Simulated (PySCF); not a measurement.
# GeHF3 (SMILES [F][GeH]([F])[F]): levels of theory compared

We compute a comparison of 5 runs (HF/STO-3G, HF/def2-SVP, PBE/6-31G, B3LYP/6-31G**, CAM-B3LYP/aug-cc-pVDZ) of GeHF3. The job is set up through a Python script.

The results are computed with PySCF 2.14.0.

## (1) The molecule

GeHF3 has 5 atoms, charge 0, and is taken as a singlet. SMILES: `[F][GeH]([F])[F]`. Geometry: relaxed at PBE0-D4/def2-TZVP.

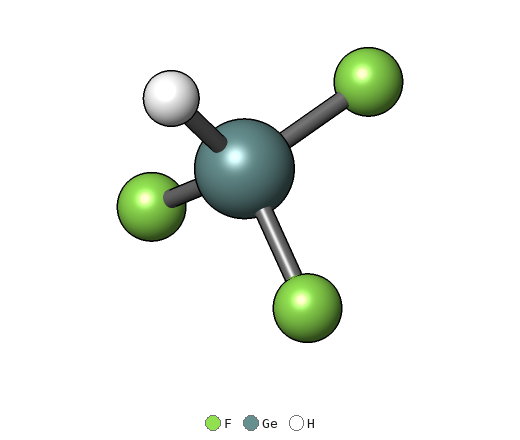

Viewed from a chosen angle; fluorine green, germanium teal, hydrogen white.

## (2) Energy and forces at HF/STO-3G (run 1)

The input, start.xyz:

```xyz
5
F3GeH
F     -0.249800    -0.734100     1.483000
Ge     0.095600    -0.008700    -0.023300
F     -0.673100     1.515700    -0.011300
F     -0.708100    -0.944000    -1.204000
H      1.585200     0.097300    -0.285700
```

The input, run.py:

```python
import pyscf.grad
from pyscf import gto, scf

mol = gto.M(
    atom='start.xyz',
    verbose=4,
    max_memory=1860,
    basis='sto-3g',
    spin=0,
    charge=0,
)

mf = scf.RHF(mol)
mf.conv_tol = 1e-10
mf.kernel()
if not mf.converged:
    mf = mf.newton().run(mf.mo_coeff, mf.mo_occ)

etot = mf.e_tot
print('Final energy', etot)
grad = mf.Gradients().kernel()
mf.analyze()
```

Launch:

```bash
$ OMP_NUM_THREADS=1 python run.py
```

Standard output:

```text
PySCF version 2.14.0

[INPUT] num. atoms = 5
[INPUT] num. electrons = 60
[INPUT] charge = 0
[INPUT] spin (= nelec alpha-beta = 2S) = 0
[INPUT] symmetry False subgroup None
[INPUT] Mole.unit = angstrom
[INPUT] Symbol           X                Y                Z      unit          X                Y                Z       unit  Magmom
[INPUT]  1 F     -0.249800000000  -0.734100000000   1.483000000000 AA   -0.472053585916  -1.387247948043   2.802463842730 Bohr   0.0
[INPUT]  2 Ge     0.095600000000  -0.008700000000  -0.023300000000 AA    0.180657817508  -0.016440617284  -0.044030618702 Bohr   0.0
[INPUT]  3 F     -0.673100000000   1.515700000000  -0.011300000000 AA   -1.271974654445   2.864257887003  -0.021353905208 Bohr   0.0
[INPUT]  4 F     -0.708100000000  -0.944000000000  -1.204000000000 AA   -1.338115068805  -1.783901461589  -2.275230253976 Bohr   0.0
[INPUT]  5 H      1.585200000000   0.097300000000  -0.285700000000 AA    2.995593852661   0.183870351920  -0.539894753788 Bohr   0.0

[... 45 lines left out ...]
Final energy -2346.4819234240276
[... 15 lines left out ...]
Two-electron Energy =                 1280.700555742532288
[... 5 lines left out ...]
MO #2   energy= -50.4885546342784  occ= 2
[... 3 lines left out ...]
MO #6   energy= -25.8374098450714  occ= 2
[... 3 lines left out ...]
MO #10  energy= -4.61845410709162  occ= 2
[... 3 lines left out ...]
MO #14  energy= -1.43120273484044  occ= 2
[... 3 lines left out ...]
MO #18  energy= -0.758429581866988 occ= 2
[... 3 lines left out ...]
MO #22  energy= -0.539851948842759 occ= 2
[... 3 lines left out ...]
MO #26  energy= -0.44135719969446  occ= 2
[... 3 lines left out ...]
MO #30  energy= -0.391695523205725 occ= 2
[... 3 lines left out ...]
MO #34  energy= 0.549626442491802  occ= 0
[... 3 lines left out ...]
pop of  0 F 2s            1.90002
pop of  0 F 2px           1.93303
pop of  0 F 2py           1.85956
pop of  0 F 2pz           1.57157
pop of  1 Ge 1s           2.00000
pop of  1 Ge 2s           1.99995
pop of  1 Ge 3s           1.99999
pop of  1 Ge 4s           1.05279
pop of  1 Ge 2px          1.99999
pop of  1 Ge 2py          2.00000
pop of  1 Ge 2pz          2.00000
pop of  1 Ge 3px          1.99897
pop of  1 Ge 3py          1.99916
pop of  1 Ge 3pz          1.99916
pop of  1 Ge 4px          0.79636
pop of  1 Ge 4py          0.63618
pop of  1 Ge 4pz          0.64034
pop of  1 Ge 3dxy         1.99258
pop of  1 Ge 3dyz         1.99264
pop of  1 Ge 3dz^2        1.99143
pop of  1 Ge 3dxz         1.99470
pop of  1 Ge 3dx2-y2      1.99075
pop of  2 F 1s            1.99996
pop of  2 F 2s            1.90005
pop of  2 F 2px           1.85119
pop of  2 F 2py           1.56627
pop of  2 F 2pz           1.94668
pop of  3 F 1s            1.99996
pop of  3 F 2s            1.90005
pop of  3 F 2px           1.84179
pop of  3 F 2py           1.80221
pop of  3 F 2pz           1.72013
pop of  4 H 1s            1.12257
 ** Mulliken atomic charges  **
charge of    0F =     -0.26415
charge of    1Ge =      0.91501
charge of    2F =     -0.26415
charge of    3F =     -0.26415
charge of    4H =     -0.12257
Dipole moment(X, Y, Z, Debye):  1.54645,  0.10972, -0.27199
```

It took 4.8 s on 1 thread of Intel Xeon at 2.50GHz (Skylake/Cascade Lake), shared host; peak memory 0.12 GiB.

## (3) Energy and gradient at HF/def2-SVP (run 2)

The input, job.py:

```python
from pyscf import gto

system = gto.M(
    atom='''
F       -0.249800      -0.734100       1.483000
Ge       0.095600      -0.008700      -0.023300
F       -0.673100       1.515700      -0.011300
F       -0.708100      -0.944000      -1.204000
H        1.585200       0.097300      -0.285700
''',
    max_memory=1860,
    basis='def2-svp',
    verbose=3,
)

mf = system.RHF()
mf.conv_tol = 1e-10
mf.kernel()
if not mf.converged:
    mf = mf.newton().run(mf.mo_coeff, mf.mo_occ)

e_final = mf.e_tot
print('E(%s) = %.9f' % ('HF', e_final))
grad = mf.nuc_grad_method().kernel()
mf.analyze()
```

Launch:

```bash
$ OMP_NUM_THREADS=1 python job.py
```

Standard output:

```text
converged SCF energy = -2373.8673372779
E(HF) = -2373.867337278
--------------- RHF gradients ---------------
         x                y                z
0 F    -0.0018341651    -0.0041599402     0.0086404681
1 Ge     0.0047783576     0.0002983325    -0.0007845575
2 F    -0.0043031157     0.0088429319     0.0000411007
3 F    -0.0044983304    -0.0053982862    -0.0068631209
4 H     0.0058572536     0.0004169620    -0.0010338904
----------------------------------------------
**** MO energy ****
MO #1   energy= -405.319312785013  occ= 2
MO #2   energy= -52.2402837691038  occ= 2
MO #3   energy= -46.3424898800759  occ= 2
MO #4   energy= -46.3424892220329  occ= 2
MO #5   energy= -46.3417056786277  occ= 2
MO #6   energy= -26.2992702517186  occ= 2
MO #7   energy= -26.2992332674533  occ= 2
MO #8   energy= -26.2992179561096  occ= 2
MO #9   energy= -7.30625344307448  occ= 2
MO #10  energy= -5.28652905021306  occ= 2
MO #11  energy= -5.28652866705745  occ= 2
MO #12  energy= -5.28376229141511  occ= 2
MO #13  energy= -1.77811791416391  occ= 2
MO #14  energy= -1.77811084637244  occ= 2
MO #15  energy= -1.76285540562493  occ= 2
MO #16  energy= -1.75786241786782  occ= 2
MO #17  energy= -1.75786189663009  occ= 2
MO #18  energy= -1.57808510220889  occ= 2
MO #19  energy= -1.54196404228209  occ= 2
MO #20  energy= -1.5419357511133   occ= 2
MO #21  energy= -0.818288600785578 occ= 2
MO #22  energy= -0.712195244930598 occ= 2
MO #23  energy= -0.712186415222786 occ= 2
MO #24  energy= -0.707697770156043 occ= 2
MO #25  energy= -0.668905442977191 occ= 2
MO #26  energy= -0.668893216321004 occ= 2
MO #27  energy= -0.649672297392176 occ= 2
MO #28  energy= -0.649657561838281 occ= 2
MO #29  energy= -0.646501259448121 occ= 2
MO #30  energy= -0.573705513212117 occ= 2
MO #31  energy= 0.137651766227203  occ= 0
MO #32  energy= 0.15514707139655   occ= 0
MO #33  energy= 0.155162940186964  occ= 0
MO #34  energy= 0.240206714229541  occ= 0
MO #35  energy= 0.283649162396872  occ= 0
MO #36  energy= 0.468192572995433  occ= 0
MO #37  energy= 0.496412971874761  occ= 0
MO #38  energy= 0.496427835370988  occ= 0
MO #39  energy= 0.586540487289693  occ= 0
MO #40  energy= 0.617233534793108  occ= 0
MO #41  energy= 0.617245706671442  occ= 0
MO #42  energy= 0.850432158693049  occ= 0
MO #43  energy= 0.850464727592877  occ= 0
MO #44  energy= 1.02572412150443   occ= 0
MO #45  energy= 1.47324876294271   occ= 0
MO #46  energy= 1.47326057775078   occ= 0
MO #47  energy= 1.50557503617572   occ= 0
MO #48  energy= 1.50558280943424   occ= 0
MO #49  energy= 1.5069674194807    occ= 0
MO #50  energy= 1.53119286944624   occ= 0
MO #51  energy= 1.62930888366457   occ= 0
MO #52  energy= 1.62931903342566   occ= 0
MO #53  energy= 1.67810936747972   occ= 0
MO #54  energy= 1.81044984111232   occ= 0
MO #55  energy= 1.81046310903679   occ= 0
MO #56  energy= 1.98859785280217   occ= 0
MO #57  energy= 1.9886084787121    occ= 0
MO #58  energy= 2.1044899326131    occ= 0
MO #59  energy= 2.12560666846936   occ= 0
MO #60  energy= 2.56491120307679   occ= 0
MO #61  energy= 2.56495623900226   occ= 0
MO #62  energy= 2.72929810942271   occ= 0
MO #63  energy= 2.72930980705008   occ= 0
MO #64  energy= 2.87996524474515   occ= 0
MO #65  energy= 3.39550400583272   occ= 0
MO #66  energy= 3.428426805489     occ= 0
MO #67  energy= 3.4284368378623    occ= 0
MO #68  energy= 3.4351032989988    occ= 0
MO #69  energy= 3.43945689221979   occ= 0
MO #70  energy= 3.4394806298476    occ= 0
MO #71  energy= 3.45029079483283   occ= 0
MO #72  energy= 3.48514575000093   occ= 0
MO #73  energy= 3.48516541129078   occ= 0
MO #74  energy= 3.5783340642863    occ= 0
MO #75  energy= 3.64747323743738   occ= 0
MO #76  energy= 3.64749300876947   occ= 0
MO #77  energy= 3.7496649657994    occ= 0
MO #78  energy= 3.99414530347871   occ= 0
MO #79  energy= 3.99428466595246   occ= 0
 ** Mulliken atomic charges  **
charge of    0F =     -0.51990
charge of    1Ge =      1.65318
charge of    2F =     -0.51993
charge of    3F =     -0.51993
charge of    4H =     -0.09342
Dipole moment(X, Y, Z, Debye):  2.77684,  0.19704, -0.48842
```

Run time: 12 s. Hardware: 1 thread of Intel Xeon at 2.50GHz (Skylake/Cascade Lake), shared host; peak memory 0.16 GiB.

Runs 3 to 4 aren't shown in full; the table further down has their settings and results.

## (4) Energy and forces at CAM-B3LYP/aug-cc-pVDZ (run 5)

The input, input.py:

```python
# [F][GeH]([F])[F]
import pyscf.grad
from pyscf import gto, dft

mol = gto.Mole()
mol.atom = [
    ('F', (-0.249800, -0.734100, 1.483000)),
    ('Ge', (0.095600, -0.008700, -0.023300)),
    ('F', (-0.673100, 1.515700, -0.011300)),
    ('F', (-0.708100, -0.944000, -1.204000)),
    ('H', (1.585200, 0.097300, -0.285700)),
]
mol.verbose = 4
mol.spin = 0
mol.max_memory = 1860
mol.charge = 0
mol.basis = 'aug-cc-pvdz'
mol.build()

mf = dft.RKS(mol, xc='cam-b3lyp')
mf.conv_tol = 1e-10
mf.grids.level = 5
mf.kernel()
if not mf.converged:
    mf = mf.newton().run(mf.mo_coeff, mf.mo_occ)

e_final = mf.e_tot
print('E(%s) = %.9f' % ('CAM-B3LYP', e_final))
grad = mf.Gradients().kernel()
mf.analyze()
```

Launch:

```bash
$ OMP_NUM_THREADS=1 python input.py
```

Standard output:

```text
PySCF version 2.14.0

[INPUT] num. atoms = 5
[INPUT] num. electrons = 60
[INPUT] charge = 0
[INPUT] spin (= nelec alpha-beta = 2S) = 0
[INPUT] symmetry False subgroup None
[INPUT] Mole.unit = angstrom
[INPUT] Symbol           X                Y                Z      unit          X                Y                Z       unit  Magmom
[INPUT]  1 F     -0.249800000000  -0.734100000000   1.483000000000 AA   -0.472053585916  -1.387247948043   2.802463842730 Bohr   0.0
[INPUT]  2 Ge     0.095600000000  -0.008700000000  -0.023300000000 AA    0.180657817508  -0.016440617284  -0.044030618702 Bohr   0.0
[INPUT]  3 F     -0.673100000000   1.515700000000  -0.011300000000 AA   -1.271974654445   2.864257887003  -0.021353905208 Bohr   0.0
[INPUT]  4 F     -0.708100000000  -0.944000000000  -1.204000000000 AA   -1.338115068805  -1.783901461589  -2.275230253976 Bohr   0.0
[INPUT]  5 H      1.585200000000   0.097300000000  -0.285700000000 AA    2.995593852661   0.183870351920  -0.539894753788 Bohr   0.0

[... 86 lines left out ...]
MO #4   energy= -44.5109555971993  occ= 2
[... 10 lines left out ...]
MO #15  energy= -1.41773257393062  occ= 2
[... 10 lines left out ...]
MO #26  energy= -0.521917117898189 occ= 2
[... 10 lines left out ...]
MO #37  energy= 0.0879523422509726 occ= 0
[... 10 lines left out ...]
MO #48  energy= 0.271532692503238  occ= 0
[... 10 lines left out ...]
MO #59  energy= 0.497542865559185  occ= 0
[... 10 lines left out ...]
MO #70  energy= 1.14748860977845   occ= 0
[... 10 lines left out ...]
MO #81  energy= 1.40089342781684   occ= 0
[... 10 lines left out ...]
MO #92  energy= 1.90987423588177   occ= 0
[... 10 lines left out ...]
MO #103 energy= 4.53719348569418   occ= 0
[... 10 lines left out ...]
MO #114 energy= 4.71982197198902   occ= 0
[... 83 lines left out ...]
pop of  2 F 4dx2-y2       0.00123
pop of  3 F 1s            1.99998
pop of  3 F 2s            1.86664
pop of  3 F 3s            0.00285
pop of  3 F 4s            0.00159
pop of  3 F 2px           1.89346
pop of  3 F 2py           1.87127
pop of  3 F 2pz           1.83602
pop of  3 F 3px           0.00278
pop of  3 F 3py           0.00152
pop of  3 F 3pz           0.00136
pop of  3 F 4px           0.00136
pop of  3 F 4py           0.00150
pop of  3 F 4pz           0.00167
pop of  3 F 3dxy          0.00158
pop of  3 F 3dyz          0.00254
pop of  3 F 3dz^2         0.00182
pop of  3 F 3dxz          0.00218
pop of  3 F 3dx2-y2       0.00117
pop of  3 F 4dxy          0.00075
pop of  3 F 4dyz          0.00122
pop of  3 F 4dz^2         0.00077
pop of  3 F 4dxz          0.00105
pop of  3 F 4dx2-y2       0.00049
pop of  4 H 1s            1.03975
pop of  4 H 2s            0.00669
pop of  4 H 3s            0.00102
pop of  4 H 2px           0.00324
pop of  4 H 2py           0.00018
pop of  4 H 2pz           0.00026
pop of  4 H 3px           0.00080
pop of  4 H 3py           0.00041
pop of  4 H 3pz           0.00042
 ** Mulliken atomic charges  **
charge of    0F =     -0.49555
charge of    1Ge =      1.53950
charge of    2F =     -0.49558
charge of    3F =     -0.49558
charge of    4H =     -0.05279
Dipole moment(X, Y, Z, Debye):  2.54527,  0.18061, -0.44767
```

It took 2.4 min on 1 thread of Intel Xeon at 2.50GHz (Skylake/Cascade Lake), shared host; peak memory 1.2 GiB.

## (5) All runs side by side

```
run                                level  integration grid   energy (Eh)  dipole moment (D)  HOMO energy (eV)  LUMO energy (eV)  wall time
  1                            HF/STO-3G                 –  -2346.481923               1.57            -10.66             10.67      4.8 s
  2                          HF/def2-SVP                 –  -2373.867337               2.83            -15.61              3.75       12 s
  3                            PBE/6-31G                 5  -2376.212655               2.73             -9.42             -1.90       31 s
  4  B3LYP/6-31G** (spherical functions)                 5  -2376.978535               2.36            -10.74             -0.56       45 s
  5                CAM-B3LYP/aug-cc-pVDZ                 5  -2377.307616               2.59            -12.92             -0.03    2.4 min
```

## (6) Summary of results

```
                       quantity           value
            run 5: total energy  -2377.30762 Eh
           run 5: dipole moment          2.59 D
             run 5: HOMO energy       -12.92 eV
             run 5: LUMO energy        -0.03 eV
           run 5: HOMO–LUMO gap        12.88 eV
run 5: largest force on an atom      0.753 eV/Å
```

What this shows: The dipole moment (its size) runs from 1.57 D (HF/STO-3G) to 2.83 D (HF/def2-SVP). The HOMO–LUMO gap runs from 7.52 eV (PBE/6-31G) to 21.33 eV (HF/STO-3G). The two ends differ in method and basis. Totals of different functionals can't be ranked against each other. In run 1 the basis is minimal, so the values are rough. All runs together took 3.9 min, the longest 2.4 min.
